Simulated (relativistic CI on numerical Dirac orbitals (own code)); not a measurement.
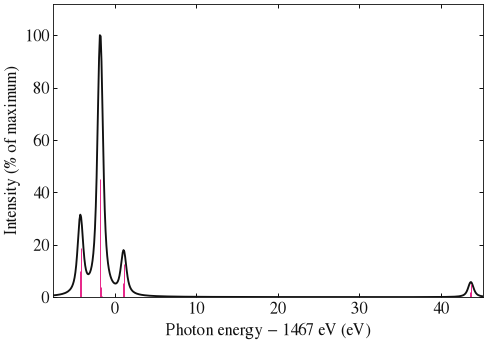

M₄,₅ X-ray absorption of Tm³⁺, [Xe] 4f¹², in a field of D4h symmetry with B20 = −880, B40 = 1,280, B44 = 170, B60 = −290, B64 = 740 cm⁻¹ (Wybourne parameters). Sticks are the strongest transitions, on a scale of their own. Multiplet model: relativistic Dirac–Coulomb–Breit theory, one configuration a step, Slater integrals scaled by 1, 300 K, Voigt broadening (Lorentzian 0.6 eV, Gaussian 0.4 eV full widths), computed with a radial Dirac CI code.

Describe the spectrum.

The main maxima lie at 1462.8 eV (31), 1465.2 eV (100) and 1468.1 eV (18), heights in % of the largest; the centroid is at 1466.8 eV. The lower edge holds 0.96 of the intensity (branching ratio, edges parted at 1488 eV), and the core spin-orbit splitting of the orbitals is 46.0 eV. The ground state has S = 1.00.

Known limits: free-ion energies, so absolute edge positions are off by a few eV from solids.
